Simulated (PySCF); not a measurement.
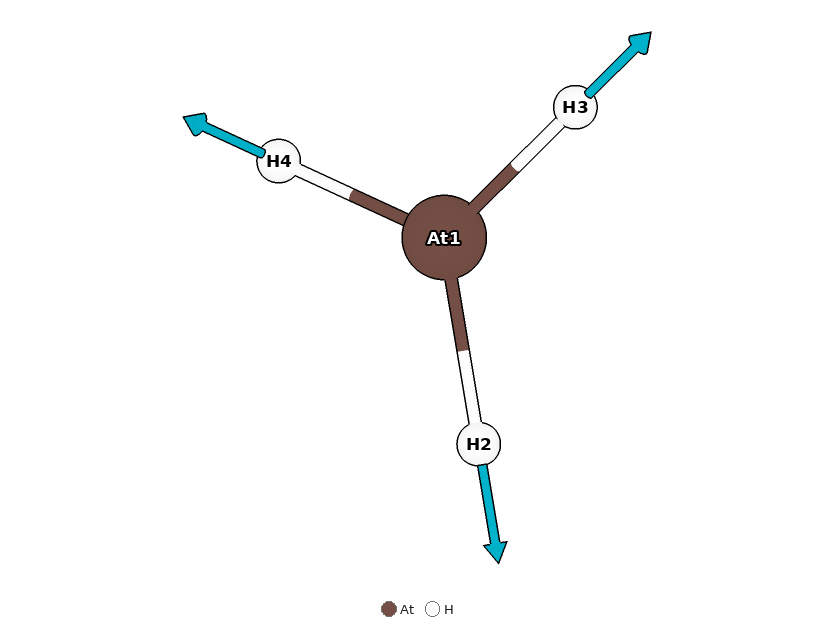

The arrows show one normal mode. Harmonic vibrations computed with RKS-based PBE0, At def2-TZVP with ECP60, H def2-TZVP; scalar-relativistic core potentials; density fitting (PySCF 2.14.0) at a stationary point of the same level. It is a saddle point of order 2.

Question: What kind of motion is it?

Answer: Mostly in-phase stretching of 3 At–H bonds.

Question: At what wavenumber does it lie?

Answer: 1608 cm⁻¹, symmetry a1' in D3h, infrared intensity 0.0 km/mol; it is mode 6 of 6 counted from the lowest.

This isn't the lowest structure that the search found: a singlet minimum of C2v symmetry lies 84 kJ/mol lower at the level of the geometry.

Time and hardware: one of the runs behind this, made with PySCF (4 atoms in its input), took 6 s on 4 threads (processor not recorded).
